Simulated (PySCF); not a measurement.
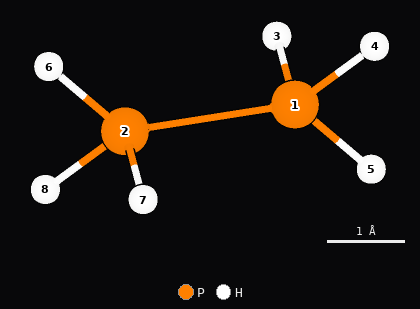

*The structure (ball-and-stick view, seen at a tilt; atoms are numbered from 1 in the order of the input).*

Bond lengths as drawn: H–P 1.40 to 1.47 Å and P–P 2.31 Å.

**Frequency calculation of P$_{2}$H$_{6}$**

- system: P$_{2}$H$_{6}$, multiplicity 3
- method: UKS-based PBE0, P def2-TZVP, H def2-TZVP; non-relativistic Hamiltonian; density fitting (PySCF 2.14.0)

The input
```python
from pyscf import gto, scf, dft
mol = gto.M(atom='''
P     -0.202307     0.000000     1.134871
P      0.202307    -0.000000    -1.134871
H      1.150598     0.000000     1.507715
H     -0.673156     1.051529     2.041119
H     -0.673156    -1.051529     2.041119
H      0.673156     1.051529    -2.041119
H     -1.150598    -0.000000    -1.507715
H      0.673156    -1.051529    -2.041119''',
    basis={'P': 'def2-TZVP', 'H': 'def2-TZVP'},
    charge=0, spin=2)
mf = dft.UKS(mol, xc='PBE0')
mf.grids.atom_grid = (75, 302)
aux = {'P': 'def2-universal-JKFIT', 'H': 'def2-universal-JKFIT'}
mf = mf.density_fit(auxbasis=aux)
mf.conv_tol = 1e-09
mf.diis_space = 10
mf.max_cycle = 60
mf.verbose = 4
mf.kernel()
```

The script is an equivalent of the set-up of the self-consistent field. The run itself was carried out by a driver, which started from the orbitals of the step before it where there was one and computed the further properties.

Launched with:
```bash
OMP_NUM_THREADS=4 python axn.py task.json out
```

Output
```
init E= -685.897285918724
  alpha nocc = 19  HOMO = -0.123041148194911  LUMO = 0.0178289834677816
  beta  nocc = 17  HOMO = -0.355265566013948  LUMO = -0.0852393602197594
  HOMO = -0.123041148195  LUMO = -0.0852393602198  gap/eV = 1.02864
cycle= 1 E= -685.897285918722  delta_E= 2.5e-12  |g|= 2.97e-06  |ddm|= 9.02e-06
  alpha nocc = 19  HOMO = -0.123042204054672  LUMO = 0.0178283068352041
  beta  nocc = 17  HOMO = -0.355266876680842  LUMO = -0.0852404765161516
  HOMO = -0.123042204055  LUMO = -0.0852404765162  gap/eV = 1.02864
Extra cycle  E= -685.897285918723  delta_E= -1.14e-12  |g|= 3.25e-06  |ddm|= 1.05e-05
converged SCF energy = -685.897285918723  <S^2> = 2.0103815  2S+1 = 3.0069131
```

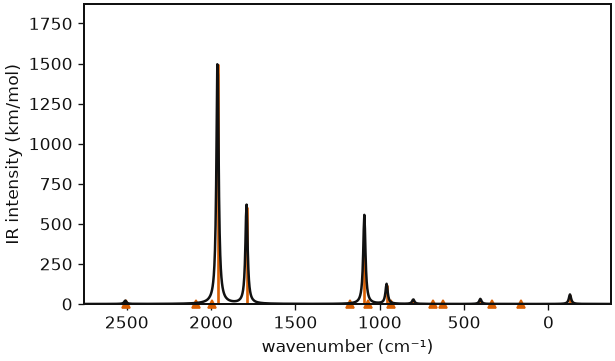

*Harmonic infrared spectrum, unscaled: sticks (degenerate modes added up, dark ones marked on the axis) with a Lorentzian envelope of 16 cm⁻¹ full width, scaled to the tallest stick; imaginary modes are drawn at negative wavenumbers.*

18 modes from 128i to 2509 cm⁻¹, 1 imaginary beyond 8i (128i cm⁻¹): a first-order saddle point, if the geometry is stationary. The strongest line is at 1962 cm⁻¹ (1495 km/mol).

Key numbers

| quantity | value |
| --- | --- |
| outcome | converged |
| total energy | −685.897286 hartree |
| ⟨S²⟩ | 2.010 |
| zero-point energy | 0.048026 hartree |
| dipole moment | 0.00 D |
| wavenumbers, lowest and highest | 128i and 2509 cm⁻¹ |
| hardware | 4 threads of Arm Neoverse V1, 24 GiB of memory available, shared host |
| wall time | 86 s (CPU time 4.4 min) |
| peak memory | 2.1 GiB |
